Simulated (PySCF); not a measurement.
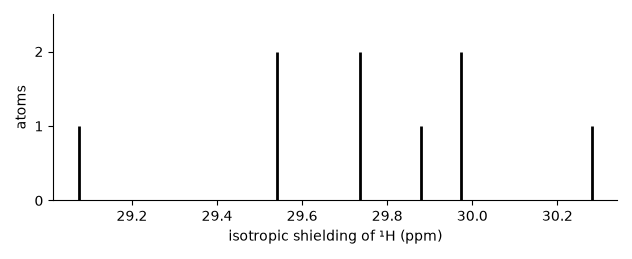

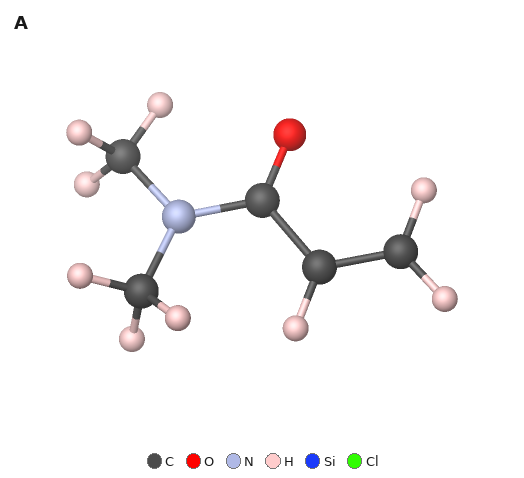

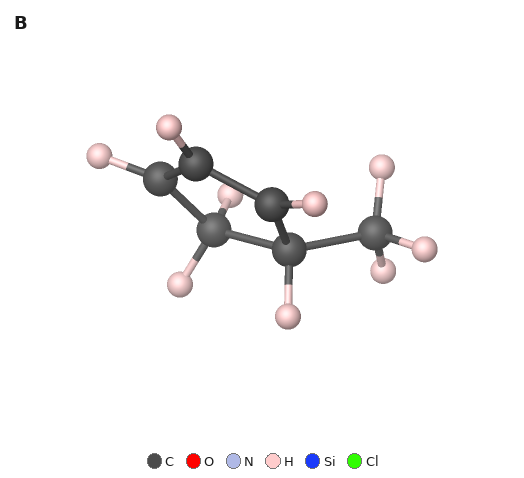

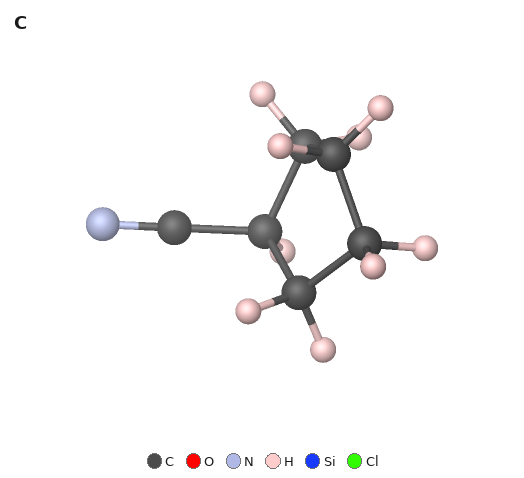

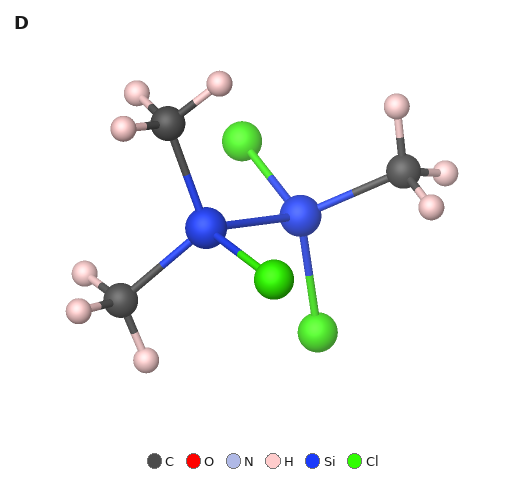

The sticks are computed shieldings of one of the molecules, for one fixed geometry (PBE0-D3(BJ)/def2-SVP) with near-equal lines merged to their mean. Low shielding means a high chemical shift. Method: GIAO PBE0/def2-SVP NMR shielding, non-relativistic, gas phase (PySCF 2.14.0).

Match the spectrum to a structure.

C, `N#CC1CCCC1`. Its 9 H atoms give lines at 29.08, 29.54 (2 atoms), 29.74 (2 atoms), 29.88, 29.97 (2 atoms), 30.28 ppm.

Time and hardware: 4 timed runs behind this (PBE0/def2-SVP NMR shielding; inputs of 15 to 17 atoms) took 11 to 29 s of wall time each, on one thread (processor not recorded).
